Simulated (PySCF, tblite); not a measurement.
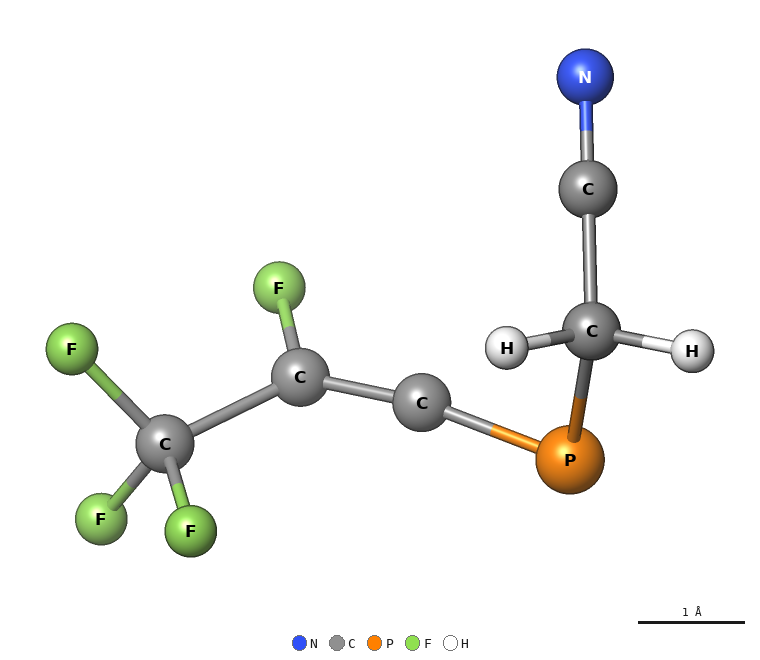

Every bond is drawn as one stick, whatever its order.

The geometry was computed by an optimisation with GFN2-xTB. A GFN2-xTB frequency run at this geometry shows a minimum.

What does the picture show?

Formula C5H2F4NP. Its SMILES string is `N#CCP=C=C(F)C(F)(F)F`. It has no ring. Among its groups: nitrile, C–F bond. The point group is C1. Coordination, clear cases only: 1 C linear; 2 C tetrahedral; 1 P bent; 1 C trigonal planar.

More results for the same structure follow; atom numbers are the same in all pictures, views and colours differ.

**Charges**

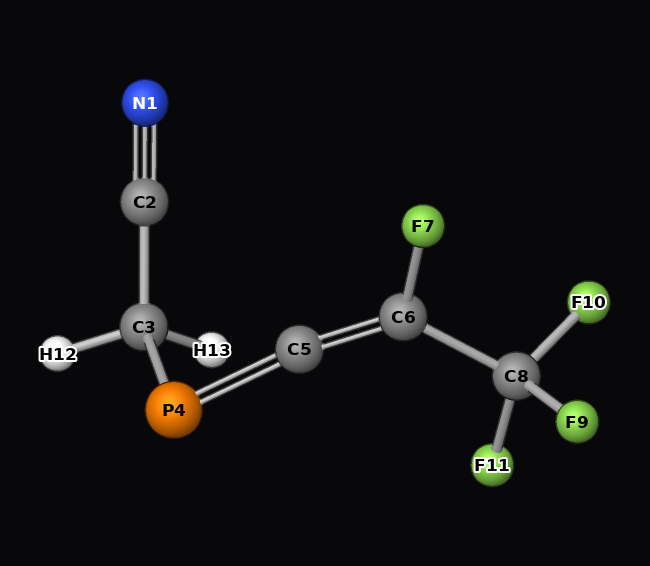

The questions are on IAO charges. A GFN2-xTB frequency run at this geometry shows a minimum. Properties computed with PBE0/pcSseg-1, gas phase (PySCF 2.14.0).

Which atom carries the highest charge (most positive or least negative)?

Answer. C8 (0.80 e).

And the lowest?

Answer. C3 (−0.47 e).

Give the IAO charges atom by atom.

| atom | value (e) |
| --- | --- |
| N1 | −0.23 |
| C2 | 0.14 |
| C3 | −0.47 |
| P4 | 0.51 |
| C5 | −0.32 |
| C6 | 0.23 |
| F7 | −0.24 |
| C8 | 0.80 |
| F9 | −0.26 |
| F10 | −0.26 |
| F11 | −0.28 |
| H12 | 0.19 |
| H13 | 0.20 |

**Electronic properties**

A GFN2-xTB frequency run at this geometry shows a minimum. Level of theory: PBE0/pcSseg-1, gas phase (PySCF 2.14.0).

Estimate the dipole moment.

Answer. 4.23 D.

Estimate the LUMO energy (Kohn–Sham orbital).

Answer. −3.16 eV.

Give the HOMO energy (Kohn–Sham orbital) at this level.

Answer. −8.40 eV.

**NMR shielding**

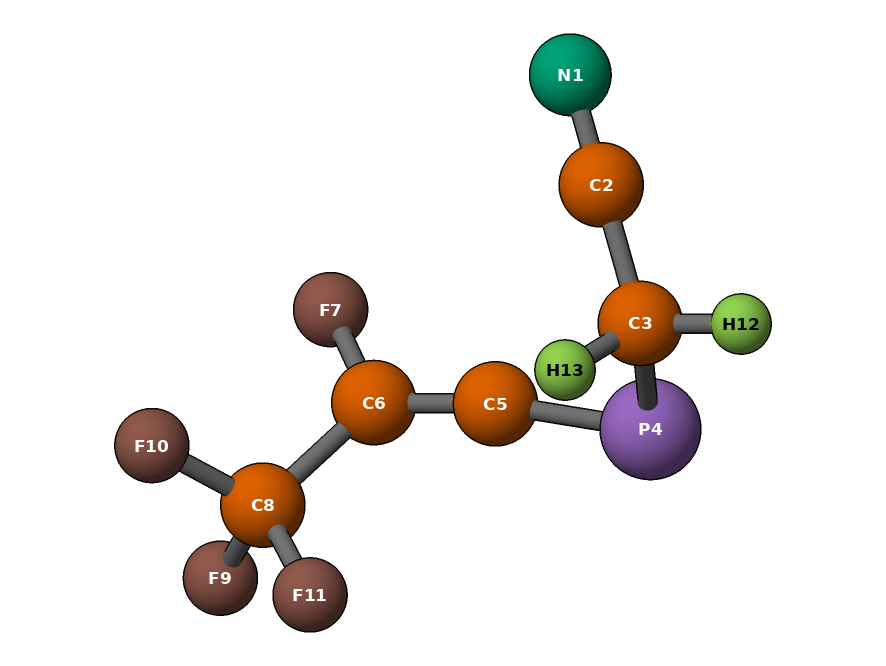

A GFN2-xTB frequency run at this geometry shows a minimum. Level of theory: GIAO PBE0/pcSseg-1 NMR shielding, non-relativistic, gas phase (PySCF 2.14.0). Principal shieldings σ11 ≤ σ22 ≤ σ33, span Ω = σ33 − σ11, skew κ = 3(σiso − σ22)/Ω.

Give the shielding tensors of the P atoms.

```json
{"atom": "P4", "σ11": "−112.5", "σ22": "105.8", "σ33": "430.1", "σiso": "141.1", "Ω": "542.6", "κ": "0.20"}
```

Shieldings and span in ppm.

The geometry is semi-empirical. Around P such bond lengths and angles can be off by a tenth of an ångström or more and by several degrees, and values that hang on the shape move with them.

Wall time with 13 atoms in the input: PBE0/pcSseg-1 NMR shielding in PySCF, 28 s, on one thread of Arm Neoverse V2. The hosts were shared with other jobs.
